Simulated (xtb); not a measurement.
**GFN1-xTB run of CH3Cl3OSi (SMILES O[SiH2]C(Cl)(Cl)Cl)**

What is the vertical singlet–triplet gap of CH3Cl3OSi at GFN1-xTB? 

The calculation is run with xtb 6.7.1.

18 further runs of the same task are left out: 18 set aside as unsound or not needed.

### 1 The system as given

CH3Cl3OSi: 9 atoms, total charge 0, spin state singlet. SMILES: `O[SiH2]C(Cl)(Cl)Cl`. Geometry: relaxed at GFN2-xTB. This is one conformer, not always the lowest.

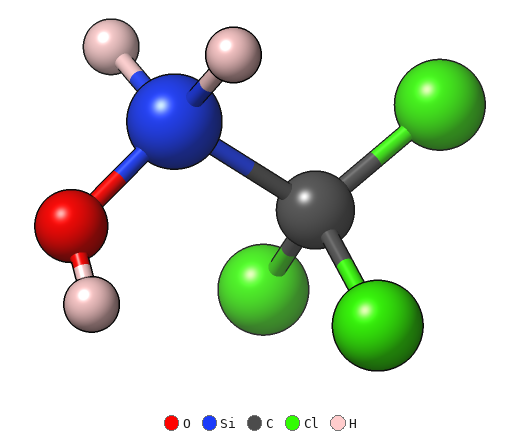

The structure, seen from a chosen angle (oxygen red, silicon blue, carbon dark grey, chlorine green, hydrogen pink).

### 2 Energy and forces at GFN1-xTB

struc.xyz

```xyz
9

O      0.03474000    -1.60573000    -0.99053000
Si    -0.80956000    -0.45590000    -0.24976000
C      0.44444000     0.88997000     0.39859000
Cl     1.64441000     0.10881000     1.46028000
Cl     1.31127000     1.64346000    -0.95378000
Cl    -0.36851000     2.16253000     1.32471000
H      0.83835000    -1.99161000    -0.64542000
H     -1.49501000    -0.90695000     0.95354000
H     -1.60013000     0.15542000    -1.29762000
```

Command:

```bash
$ xtb struc.xyz --gfn 1 --grad -P 1 > out.txt
```

Log:

```text
* xtb version 6.7.1
[...]
          :  # basis functions                  54          :
[...]
          :  # electrons                        38          :
[...]
          :  Hamiltonian                  GFN1-xTB          :
[...]
          :  net charge                          0          :
          :  unpaired electrons                  0          :
[...]
   *** convergence criteria satisfied after 11 iterations ***
[...]
         ::                     SUMMARY                     ::
         :::::::::::::::::::::::::::::::::::::::::::::::::::::
         :: total energy             -23.121829977808 Eh    ::
         :: gradient norm              0.024695032194 Eh/a0 ::
         :: HOMO-LUMO gap              5.339001459111 eV    ::
         ::.................................................::
         :: SCC energy               -23.200702328103 Eh    ::
         :: -> electrostatic           0.040014403446 Eh    ::
         :: repulsion energy           0.083790834799 Eh    ::
         :: dispersion energy         -0.004918484504 Eh    ::
         :: halogen bond corr.         0.000000000000 Eh    ::
         :: add. restraining           0.000000000000 Eh    ::
         :: total charge               0.000000000000 e     ::
         :::::::::::::::::::::::::::::::::::::::::::::::::::::
[...]
        19        2.0000           -0.4244813             -11.5507 (HOMO)
        20                         -0.2282766              -6.2117 (LUMO)
[...]
     #   Z sym  total        # sym  WBO       # sym  WBO       # sym  WBO
 ---------------------------------------------------------------------------
     1   8 O    2.284 --     2 Si   1.433     7 H    0.815
     2  14 Si   4.468 --     1 O    1.433     9 H    0.933     8 H    0.931
                             3 C    0.887
     3   6 C    3.751 --     6 Cl   0.948     5 Cl   0.942     4 Cl   0.928
                             2 Si   0.887
     4  17 Cl   1.108 --     3 C    0.928
     5  17 Cl   1.109 --     3 C    0.942
     6  17 Cl   1.098 --     3 C    0.948
     7   1 H    0.862 --     1 O    0.815
     8   1 H    0.993 --     2 Si   0.931
     9   1 H    0.993 --     2 Si   0.933
 ---------------------------------------------------------------------------
[...]
          | TOTAL ENERGY              -23.121829977808 Eh   |
          | GRADIENT NORM               0.024695032194 Eh/α |
          | HOMO-LUMO GAP               5.339001459111 eV   |
           -------------------------------------------------
[...]
```

Standard error:

```text
normal termination of xtb
```

It took 0.071 s on 1 thread of Intel Xeon Platinum 8259CL at 2.50GHz (Skylake/Cascade Lake), shared host.

### 3 The triplet, same level

struc.tmol

```
$coord
      0.065649085569     -3.034389930095     -1.871830418226  o
     -1.529846681452     -0.861526140217     -0.471977996887  si
      0.839869878829      1.681799559133      0.753225936015  c
      3.107484536596      0.205621099621      2.759529265269  cl
      2.477941175438      3.105689296777     -1.802382983146  cl
     -0.696382974186      4.086589436287      2.503339094553  cl
      1.584251896580     -3.763597447066     -1.219667035356  h
     -2.825159453577     -1.713887108729      1.801929448876  h
     -3.023807463797      0.293701234289     -2.452146413837  h
$end
```

Command:

```bash
$ xtb --uhf 2 --grad --json --gfn 1 -P 1 -- struc.tmol > struc.out
```

Log:

```text
* xtb version 6.7.1
[...]
          :  # basis functions                  54          :
[...]
          :  # electrons                        38          :
[...]
          :  Hamiltonian                  GFN1-xTB          :
[...]
          :  net charge                          0          :
          :  unpaired electrons                  2          :
[...]
   *** convergence criteria satisfied after 11 iterations ***
[...]
         ::                     SUMMARY                     ::
         :::::::::::::::::::::::::::::::::::::::::::::::::::::
         :: total energy             -22.923361710742 Eh    ::
         :: gradient norm              0.100414674279 Eh/a0 ::
         :: HOMO-LUMO gap              0.612094638773 eV    ::
         ::.................................................::
         :: SCC energy               -23.002234061034 Eh    ::
         :: -> electrostatic           0.040119686460 Eh    ::
         :: repulsion energy           0.083790834796 Eh    ::
         :: dispersion energy         -0.004918484504 Eh    ::
         :: halogen bond corr.         0.000000000000 Eh    ::
         :: add. restraining           0.000000000000 Eh    ::
         :: total charge               0.000000000000 e     ::
         :::::::::::::::::::::::::::::::::::::::::::::::::::::
[...]
        20        1.0000           -0.2127013              -5.7879 (HOMO)
        21        0.0000           -0.1902073              -5.1758 (LUMO)
[...]
     #   Z sym  total        # sym  WBO       # sym  WBO       # sym  WBO
 ---------------------------------------------------------------------------
     1   8 o    2.288 --     2 si   1.434     7 h    0.813
     2  14 si   4.477 --     1 o    1.434     9 h    0.922     8 h    0.920
                             3 c    0.716     4 cl   0.156     5 cl   0.150
                             6 cl   0.145
     3   6 c    3.597 --     6 cl   0.970     5 cl   0.958     4 cl   0.920
                             2 si   0.716
     4  17 cl   1.404 --     3 c    0.920     2 si   0.156     5 cl   0.149
                             6 cl   0.147
     5  17 cl   1.427 --     3 c    0.958     2 si   0.150     4 cl   0.149
                             6 cl   0.147
     6  17 cl   1.431 --     3 c    0.970     5 cl   0.147     4 cl   0.147
                             2 si   0.145
     7   1 h    0.873 --     1 o    0.813
[...]
          | TOTAL ENERGY              -22.923361710742 Eh   |
          | GRADIENT NORM               0.100414674279 Eh/α |
          | HOMO-LUMO GAP               0.612094638773 eV   |
           -------------------------------------------------
[...]
```

Standard error:

```text
normal termination of xtb
```

Run time: 0.063 s. Hardware: 1 thread of Intel Xeon Platinum 8259CL at 2.50GHz (Skylake/Cascade Lake), shared host.

### 4 Results

Level: GFN1-xTB.

```
                                        quantity          value
                           singlet: total energy   -23.12183 Eh
                          singlet: dipole moment         2.32 D
                            singlet: HOMO energy      -11.55 eV
                            singlet: LUMO energy       -6.21 eV
                          singlet: HOMO–LUMO gap        5.34 eV
                      singlet: dispersion energy  -12.91 kJ/mol
               singlet: largest force on an atom     0.692 eV/Å
                           triplet: total energy   -22.92336 Eh
                          triplet: dipole moment         2.92 D
            triplet: HOMO energy (partly filled)       -5.79 eV
                            triplet: LUMO energy       -5.18 eV
                      triplet: dispersion energy  -12.91 kJ/mol
               triplet: largest force on an atom     3.082 eV/Å
vertical energy of the triplet above the singlet       5.401 eV
```

**Reading.** The method runs without spin polarisation, so open shells lack the exchange term that lowers high spin: such gaps come out too high and can have the wrong sign. The largest force (singlet) is 0.69 eV/Å: the shape isn't a stationary point for this species at this level. At this shape the triplet lies 5.40 eV (521 kJ/mol) above the singlet. Mulliken charges (triplet) run from -0.49 on O1 to +0.40 on Si2.
